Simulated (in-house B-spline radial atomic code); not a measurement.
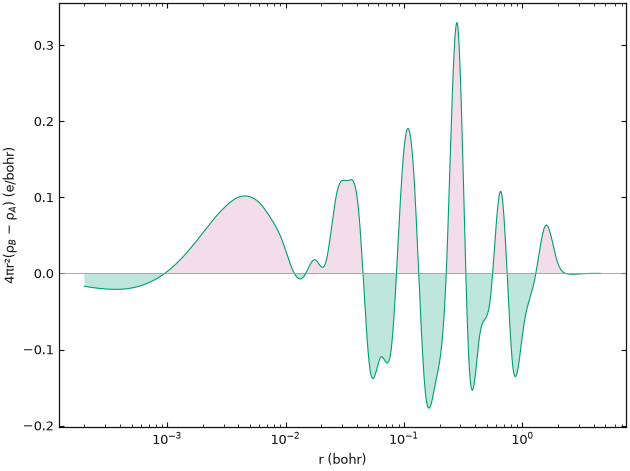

Fm¹⁰⁺ (Z = 100, 90 electrons) in [Rn] 5f4 (high spin) was computed by two methods: PBEsol; SCAN. Both runs are scalar-relativistic, spin-polarised and spherical. Computed with an in-house B-spline radial code.

The plot shows the radial density of run B less that of run A; on the logarithmic r axis, areas aren't charges.

A is PBEsol and B is SCAN.

**How do the two densities differ?**

B holds 0.071 electrons more than A where the difference is positive (most at r = 0.28 bohr) and as many fewer where it is negative (most at r = 0.16 bohr), out of 90 electrons.

Timing: of two timed runs behind this, the shorter needed 0.44 s of wall time and the longer 0.65 s, on one thread (processor not recorded).
